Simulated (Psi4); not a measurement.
## SbH$_{2}$: field calculation

System: SbH$_{2}$, multiplicity 2, SMILES [SbH2].
Method: OREMP2/def2-SVP, UHF, core potentials def2, in an applied electric field (Psi4 1.11).

The geometry comes from this level: PBE0-D4/def2-TZVP.

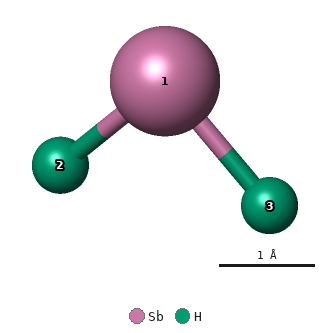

Fig. 1: The structure as given in the input (ball-and-stick view, seen at a tilt; atoms are numbered from 1 in the order of the input). Sticks mark near contacts.

**Results in brief**

| quantity | value |
| --- | --- |
| outcome | converged |
| total energy | −240.539266 hartree |
| SCF energy | −240.394556 hartree |
| MP2 energy | −240.517858 hartree |
| correlation energy | −0.144711 hartree |
| basis functions | 36 |
| ⟨S²⟩ | 0.764 |
| hardware | 1 thread of Intel Xeon (Granite Rapids), 16 GiB of memory available, shared host |
| wall time | 4.2 s |
| peak memory | 0.2 GiB |

**The input (job.py)**
```python
import psi4

psi4.set_memory(1600000000)
psi4.set_num_threads(1)
psi4.core.set_output_file('psi4.out', False)

mol = psi4.geometry("""
0 2
Sb
H 1 1.711385
H 1 1.711401 2 90.25225
symmetry c1
no_reorient
no_com
""")

options = {'basis': 'def2-SVP', 'reference': 'uhf', 'cc_type': 'conv', 'perturb_h': True, 'perturb_with': 'dipole', 'perturb_dipole': [0.005, 0.0, 0.0]}
psi4.set_options(options)

energy_value = psi4.energy("oremp2")
print('E =', round(energy_value, 9))
```

Command:
```bash
python job.py
```

**Log**
```
=> Loading Basis Set <=

    Name: DEF2-SVP
    Role: ORBITAL
    Keyword: BASIS

    !!!  WARNING: ECP capability is in beta. Please check occupations closely.  !!!

         ---------------------------------------------------------
                                   SCF
                              UHF Reference
                        1 Threads,   1525 MiB Core
         ---------------------------------------------------------

  ==> Geometry <==

    Molecular point group: c1
    Full point group: Cs

    Geometry (in Angstrom), charge = 0, multiplicity = 2:

       Center              X                  Y                   Z               Mass
    ------------   -----------------  -----------------  -----------------  -----------------
         SB           0.014031757245     0.013969985532     0.000000000000   120.903812000000
         H            0.014031757245    -1.697415014468     0.000000000000     1.007825032230
         H           -1.697352656889     0.021504563320     0.000000000000     1.007825032230

  Running in c1 symmetry.

  Rotational constants: A =      5.83188  B =      5.68596  C =      2.87900 [cm^-1]
  Rotational constants: A = 174835.43204  B = 170460.88350  C =  86310.22363 [MHz]
  Nuclear repulsion =   14.428897583627426

  Charge       = 0
  Multiplicity = 2
  Electrons    = 25
  Nalpha       = 13
  Nbeta        = 12

  ==> Algorithm <==

  SCF Algorithm Type is PK.
  DIIS enabled.
  MOM disabled.
  Fractional occupation disabled.
  Guess Type is SAD.
  Energy threshold   = 1.00e-08
  Density threshold  = 1.00e-08
  Integral threshold = 1.00e-12

  ==> Primary Basis <==

  Basis Set: DEF2-SVP
    Blend: DEF2-SVP
    Number of shells: 16
    Number of basis functions: 36
    Number of Cartesian functions: 38
    Spherical Harmonics?: true
    Max angular momentum: 2

  Core potential: DEF2-SVP
    Number of shells: 4
    Number of ECP primitives: 18
    Number of ECP core electrons: 28
    Max angular momentum: 3

  ==> Integral Setup <==

  Using in-core PK algorithm.
   Calculation information:
      Number of atoms:                   3
      Number of AO shells:              16
      Number of primitives:             33
      Number of atomic orbitals:        38
      Number of basis functions:        36

      Integral cutoff                 1.00e-12
      Number of threads:                 1

  Performing in-core PK
  Using 444222 doubles for integral storage.
  We computed 9316 shell quartets total.
  Whereas there are 9316 unique shell quartets.

  ==> DiskJK: Disk-Based J/K Matrices <==

    J tasked:                  Yes
    K tasked:                  Yes
    wK tasked:                  No
    Memory [MiB]:             1144
    Schwarz Cutoff:          1E-12

  Perturbing V by 0.005000 mu(x).
  Minimum eigenvalue in the overlap matrix is 2.6212179500E-02.
  Reciprocal condition number of the overlap matrix is 7.1459801025E-03.
    Using symmetric orthogonalization.

  ==> Pre-Iterations <==

  SCF Guess: Superposition of Atomic Densities via on-the-fly atomic UHF (no occupation information).

   -------------------------
    Irrep   Nso     Nmo
   -------------------------
     A         36      36
   -------------------------
    Total      36      36
   -------------------------

  ==> Iterations <==

                        Total Energy        Delta E     RMS |[F,P]|

   @UHF iter SAD:  -238.02739933326504   -2.38027e+02   0.00000e+00
   @UHF iter   1:  -240.37014351026721   -2.34274e+00   5.41683e-03 ADIIS/DIIS
   @UHF iter   2:  -240.39233837913395   -2.21949e-02   1.70225e-03 ADIIS/DIIS
   @UHF iter   3:  -240.39412624744898   -1.78787e-03   3.96399e-04 ADIIS/DIIS
   @UHF iter   4:  -240.39450694096590   -3.80694e-04   1.07202e-04 ADIIS/DIIS
   @UHF iter   5:  -240.39453949176891   -3.25508e-05   5.17298e-05 DIIS
   @UHF iter   6:  -240.39455042823181   -1.09365e-05   2.71294e-05 DIIS
   @UHF iter   7:  -240.39455478767172   -4.35944e-06   1.24112e-05 DIIS
   @UHF iter   8:  -240.39455588820223   -1.10053e-06   3.52502e-06 DIIS
   @UHF iter   9:  -240.39455595391590   -6.57137e-08   5.62243e-07 DIIS
   @UHF iter  10:  -240.39455595497407   -1.05817e-09   1.59279e-07 DIIS
   @UHF iter  11:  -240.39455595508358   -1.09509e-10   8.78912e-08 DIIS
   @UHF iter  12:  -240.39455595513039   -4.68106e-11   5.04666e-08 DIIS
   @UHF iter  13:  -240.39455595515014   -1.97531e-11   2.24829e-08 DIIS
   @UHF iter  14:  -240.39455595515395   -3.80851e-12   7.39734e-09 DIIS
  Energy and wave function converged.

  ==> Post-Iterations <==

   @Spin Contamination Metric:   1.375662543E-02
   @S^2 Expected:                7.500000000E-01
   @S^2 Observed:                7.637566254E-01
   @S   Expected:                5.000000000E-01
   @S   Observed:                5.000000000E-01

    Orbital Energies [Eh]
    ---------------------

    Alpha Occupied:

       1A     -6.523745     2A     -4.597345     3A     -4.591103
       4A     -4.586636     5A     -1.624419     6A     -1.622715
       7A     -1.619716     8A     -1.618176     9A     -1.614397
      10A     -0.747153    11A     -0.455110    12A     -0.387703
      13A     -0.323175

    Alpha Virtual:

      14A      0.107491    15A      0.151284    16A      0.325605
      17A      0.400458    18A      0.411234    19A      0.413313
      20A      0.480685    21A      0.484593    22A      0.496802
      23A      0.599119    24A      0.621953    25A      0.796078
      26A      0.965221    27A      1.666486    28A      1.731201
      29A      1.789185    30A      1.863659    31A      2.145182
      32A      2.149439    33A     18.599779    34A     18.948919
      35A     19.006096    36A     54.950306

    Beta Occupied:

       1A     -6.518294     2A     -4.589970     3A     -4.586108
       4A     -4.583494     5A     -1.619050     6A     -1.617071
       7A     -1.615682     8A     -1.612046     9A     -1.611434
      10A     -0.689492    11A     -0.455371    12A     -0.369918

    Beta Virtual:

      13A      0.020702    14A      0.115061    15A      0.172948
      16A      0.364334    17A      0.407523    18A      0.417334
      19A      0.473305    20A      0.505245    21A      0.542005
      22A      0.543304    23A      0.599325    24A      0.655851
      25A      0.806669    26A      0.968108    27A      1.661284
      28A      1.731395    29A      1.790189    30A      1.859585
      31A      2.144835    32A      2.149008    33A     18.616692
      34A     18.950963    35A     19.009057    36A     54.951897

    Final Occupation by Irrep:
              A
    DOCC [    12 ]
    SOCC [     1 ]
    NA   [    13 ]
    NB   [    12 ]

  @UHF Final Energy:  -240.39455595515395

   => Energetics <=

    Nuclear Repulsion Energy =             14.4288975836274265
    One-Electron Energy =                -449.4675857712107927
    Two-Electron Energy =                 194.6441322324294276
    Total Energy =                       -240.3945559551539475

  UHF NO Occupations:
  HONO-2 :   11  A 1.9986724
  HONO-1 :   12  A 1.9949773
  HONO-0 :   13  A 1.0000000
  LUNO+0 :   14  A 0.0050227
  LUNO+1 :   15  A 0.0013276
  LUNO+2 :   16  A 0.0004543
  LUNO+3 :   17  A 0.0000430

Computation Completed

Properties will be evaluated at   0.000000,   0.000000,   0.000000 [a0]

Properties computed using the SCF density matrix

 Multipole Moments:

 ------------------------------------------------------------------------------------
     Multipole            Electronic (a.u.)      Nuclear  (a.u.)        Total (a.u.)
 ------------------------------------------------------------------------------------

 L = 1.  Multiply by 2.5417464519 to convert [e a0] to [Debye]
 Dipole X            :          2.4370727           -2.5711434           -0.1340707
 Dipole Y            :          2.6177157           -2.5598245            0.0578912
 Dipole Z            :          0.0000001            0.0000000            0.0000001
 Magnitude           :                                                    0.1460354

 ------------------------------------------------------------------------------------

	total time  =          0 seconds =       0.00 minutes
 MINTS: Wrapper to libmints.

   Calculation information:
      Number of threads:                 1
      Number of atoms:                   3
      Number of AO shells:              16
      Number of SO shells:              16
      Number of primitives:             33
      Number of atomic orbitals:        38
      Number of basis functions:        36

      Number of irreps:                  1
      Integral cutoff                 1.00e-12
      Number of functions per irrep: [  36 ]

 OEINTS: Overlap, kinetic, potential, dipole, and quadrupole integrals
         stored in file 35.

      Computing two-electron integrals...done
      Computed 77026 non-zero two-electron integrals.
        Stored in file 33.

  Module OCC Options:
  ----------------------------------------------------------------------------
  ACTIVE                        => (empty)
  BASIS_RELATIVISTIC            => (empty)
  BENCH                         => (empty)
  CACHELEVEL                    => (empty)
  CCL_ENERGY                    => (empty)
  CC_MAXITER                    => (empty)
  CC_TYPE                       => CONV            !
  CEPA_OS_SCALE                 => (empty)
  CEPA_SOS_SCALE                => (empty)
  CEPA_SS_SCALE                 => (empty)
  CEPA_TYPE                     => (empty)
  CI_TYPE                       => (empty)
  CUBEPROP_BASIS_FUNCTIONS      => (empty)
  CUBEPROP_FILEPATH             => (empty)
  CUBEPROP_ISOCONTOUR_THRESHOLD => (empty)
  CUBEPROP_ORBITALS             => (empty)
  CUBEPROP_TASKS                => (empty)
  CUBIC_BASIS_TOLERANCE         => (empty)
  CUBIC_BLOCK_MAX_POINTS        => (empty)
  CUBIC_GRID_OVERAGE            => (empty)
  CUBIC_GRID_SPACING            => (empty)
  CUTOFF                        => (empty)
  DDX                           => (empty)
  DEBUG                         => (empty)
  DERTYPE                       => (empty)
  DF_BASIS_CC                   => (empty)
  DIE_IF_NOT_CONVERGED          => (empty)
  DIIS_MAX_VECS                 => (empty)
  DIIS_MIN_VECS                 => (empty)
  DKH_ORDER                     => (empty)
  DOCC                          => (empty)
  DO_DIIS                       => (empty)
  DO_LEVEL_SHIFT                => (empty)
  DO_SCS                        => (empty)
  DO_SOS                        => (empty)
  E3_SCALE                      => (empty)
  EA_POLES                      => (empty)
  EKT_EA                        => (empty)
  EKT_IP                        => (empty)
  EP_EA_POLES                   => (empty)
  EP_IP_POLES                   => (empty)
  EP_MAXITER                    => (empty)
  EXTERNAL_POTENTIAL_SYMMETRY   => (empty)
  E_CONVERGENCE                 => 1e-06           !
  FREEZE_CORE                   => (empty)
  FREEZE_CORE_POLICY            => (empty)
  FROZEN_DOCC                   => (empty)
  FROZEN_UOCC                   => (empty)
  INTEGRAL_PACKAGE              => (empty)
  IP_POLES                      => (empty)
  LEVEL_SHIFT                   => (empty)
  LITERAL_CFOUR                 => (empty)
  LS_THC_BASIS_TOLERANCE        => (empty)
  LS_THC_DF                     => (empty)
  LS_THC_PRUNING_SCHEME         => (empty)
  LS_THC_RADIAL_POINTS          => (empty)
  LS_THC_SPHERICAL_POINTS       => (empty)
  LS_THC_S_EPSILON              => (empty)
  LS_THC_WEIGHTS_TOLERANCE      => (empty)
  MAT_NUM_COLUMN_PRINT          => (empty)
  MAX_MOGRAD_CONVERGENCE        => (empty)
  MAX_RADIAL_MOMENT             => (empty)
  MBIS_D_CONVERGENCE            => (empty)
  MBIS_MAXITER                  => (empty)
  MBIS_PRUNING_SCHEME           => (empty)
  MBIS_RADIAL_POINTS            => (empty)
  MBIS_SPHERICAL_POINTS         => (empty)
  MOGRAD_DAMPING                => (empty)
  MOLDEN_WITH_VIRTUAL           => (empty)
  MO_MAXITER                    => (empty)
  MO_READ                       => (empty)
  MO_STEP_MAX                   => (empty)
  MO_WRITE                      => (empty)
  MP2_OS_SCALE                  => (empty)
  MP2_SOS_SCALE                 => (empty)
  MP2_SOS_SCALE2                => (empty)
  MP2_SS_SCALE                  => (empty)
  MP2_TYPE                      => (empty)
  MP_TYPE                       => (empty)
  NAT_ORBS                      => (empty)
  NUM_FROZEN_DOCC               => (empty)
  NUM_FROZEN_UOCC               => (empty)
  NUM_GPUS                      => (empty)
  OCC_ORBS_PRINT                => (empty)
  OEPROP                        => (empty)
  OPT_METHOD                    => (empty)
  ORBITAL_OPTIMIZER_PACKAGE     => (empty)
  ORB_OPT                       => TRUE            !
  ORB_RESP_SOLVER               => (empty)
  ORTH_TYPE                     => (empty)
  OS_SCALE                      => (empty)
  PARENT_SYMMETRY               => (empty)
  PCG_BETA_TYPE                 => (empty)
  PCG_CONVERGENCE               => (empty)
  PCG_MAXITER                   => (empty)
  PCM                           => (empty)
  PE                            => (empty)
  PRINT                         => (empty)
  PRINT_NOONS                   => (empty)
  PROPERTIES                    => (empty)
  PROPERTIES_ORIGIN             => (empty)
  PUREAM                        => (empty)
  QC_MODULE                     => (empty)
  RAS1                          => (empty)
  RAS2                          => (empty)
  RAS3                          => (empty)
  RAS4                          => (empty)
  RELATIVISTIC                  => (empty)
  RELAXED                       => (empty)
  REMP_A                        => (empty)
  RESTRICTED_DOCC               => (empty)
  RESTRICTED_UOCC               => (empty)
  RMS_MOGRAD_CONVERGENCE        => (empty)
  R_CONVERGENCE                 => (empty)
  SCF_TYPE                      => (empty)
  SCREENING                     => (empty)
  SCS_TYPE                      => (empty)
  SOCC                          => (empty)
  SOS_TYPE                      => (empty)
  SPIN_SCALE_TYPE               => NONE            !
  SS_SCALE                      => (empty)
  SYMMETRIZE                    => (empty)
  TPDM_ABCD_TYPE                => (empty)
  WFN                           => (empty)
  WFN_TYPE                      => OREMP           !
  WRITER_FILE_LABEL             => (empty)
  ZORA_BASIS_TOLERANCE          => (empty)
  ZORA_NR_DEBUG                 => (empty)
  ZORA_PRUNING_SCHEME           => (empty)
  ZORA_RADIAL_POINTS            => (empty)
  ZORA_SPHERICAL_POINTS         => (empty)

 ==============================================================================
 ==============================================================================
 ==============================================================================

                           OO-REMP2

 ==============================================================================
 ==============================================================================
 ==============================================================================

	For this energy convergence, default RMS orbital gradient is:     3.16e-07
	For this energy convergence, default MAX orbital gradient is:     2.00e-06
	MO spaces per irreps...

	IRREP   FC   AOCC  BOCC  AVIR    BVIR  FV
	==========================================
	   A     0    13    12    23     24     0
	==========================================

	Computing MP2 energy using SCF MOs (Canonical MP2)...
	==============================================================================
	Nuclear Repulsion Energy (a.u.)    :    14.42889758362743
	SCF Energy (a.u.)                  :  -240.39455595515395
	REF Energy (a.u.)                  :  -240.39455595515426
	Alpha-Alpha Contribution (a.u.)    :    -0.01725653180636
	Alpha-Beta Contribution (a.u.)     :    -0.09591981500122
	Beta-Beta Contribution (a.u.)      :    -0.01012541744030
	Scaled_SS Correlation Energy (a.u.):    -0.00912731641555
	Scaled_OS Correlation Energy (a.u.):    -0.11510377800147
	SCS-MP2 Total Energy (a.u.)        :  -240.51878704957127
	SOS-MP2 Total Energy (a.u.)        :  -240.51925171465587
	SCSN-MP2 Total Energy (a.u.)       :  -240.44274818582838
	SCS-MP2-VDW Total Energy (a.u.)    :  -240.53102429297917
	SOS-PI-MP2 Total Energy (a.u.)     :  -240.52884369615597
	MP2 Correlation Energy (a.u.)      :    -0.12330176424788
	MP2 Total Energy (a.u.)            :  -240.51785771940214
	==============================================================================

	Using A=     0.15 as REMP mixing parameter

	Number of alpha independent-pairs:299
	Number of beta independent-pairs :288

 ==============================================================================
 ================ Performing OREMP iterations... =============================
 ==============================================================================
	            Minimizing REMP-L Functional
	            ---------------------------
 Iter       E_total           DE           RMS MO Grad      MAX MO Grad      RMS T2
 ----    ---------------    ----------     -----------      -----------     ----------
   1     -240.5181277273     -2.70e-04       9.42e-04         7.51e-03        5.40e-07
   2     -240.5333663652     -1.52e-02       6.89e-04         6.74e-03        1.91e-07
   3     -240.5382334226     -4.87e-03       3.23e-04         2.76e-03        5.87e-08
   4     -240.5393224033     -1.09e-03       1.09e-04         8.74e-04        1.61e-08
   5     -240.5392734608      4.89e-05       4.48e-05         5.46e-04        6.28e-09
   6     -240.5392669096      6.55e-06       1.23e-05         1.39e-04        2.15e-09
   7     -240.5392615103      5.40e-06       5.52e-06         5.82e-05        7.17e-10
   8     -240.5392670195     -5.51e-06       2.66e-06         2.85e-05        2.27e-10
   9     -240.5392673577     -3.38e-07       1.33e-06         1.55e-05        1.03e-10
  10     -240.5392670797      2.78e-07       6.74e-07         8.39e-06        5.96e-11
  11     -240.5392664851      5.95e-07       1.54e-07         1.73e-06        2.86e-11

 ==============================================================================
 ======================== OREMP ITERATIONS ARE CONVERGED ======================
 ==============================================================================

	==============================================================================
	================ OREMP FINAL RESULTS ==============================
	==============================================================================
	Nuclear Repulsion Energy (a.u.)    :    14.42889758362743
	SCF Energy (a.u.)                  :  -240.39455595515395
	REF Energy (a.u.)                  :  -240.39261032519804
	Alpha-Alpha Contribution (a.u.)    :    -0.01803853456018
	Alpha-Beta Contribution (a.u.)     :    -0.11802257552972
	Beta-Beta Contribution (a.u.)      :    -0.01059495270615
	OREMP Correlation Energy (a.u.)    :    -0.14471052998607
	Eoremp - Eref (a.u.)               :    -0.14665615994198
	OREMP Total Energy (a.u.)          :  -240.53926648514002
	==============================================================================

	total time  =          3 seconds =       0.05 minutes
```
